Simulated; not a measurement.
# How the atoms sit in AlH₃

AlH₃ (space group Imma, No. 74); a = 4.801 Å, b = 6.452 Å and c = 4.479 Å. The picture shows the structure after relaxing cell and atoms with PBEsol.

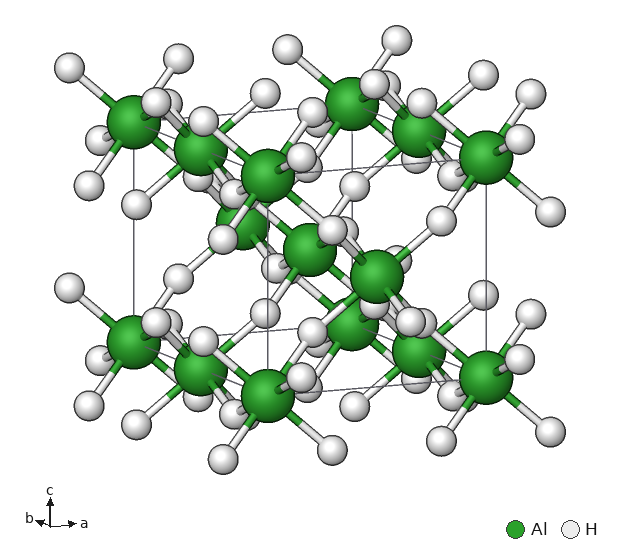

Thin lines mark the conventional cell. Atoms beyond the cell are drawn where they complete the neighbours of those inside.

Each Al has six H neighbours, 1.71–1.74 Å away, at the corners of an octahedron. The AlH₆ octahedra share corners with one another. Each H is bound to two Al. Taken together, the bonds run through the whole crystal in three dimensions.

With 4 formula units in a cell of 138.8 Å³ the density is 1.44 g/cm³. This arrangement was built for the calculation; it isn't taken from a measured crystal.

Measured cost: 2.4 s on 4 threads of Arm Neoverse V2, shared host (cell relaxation, PBEsol, AlH3, 8 atoms, k-mesh 8×8×8, cutoff 420 eV).
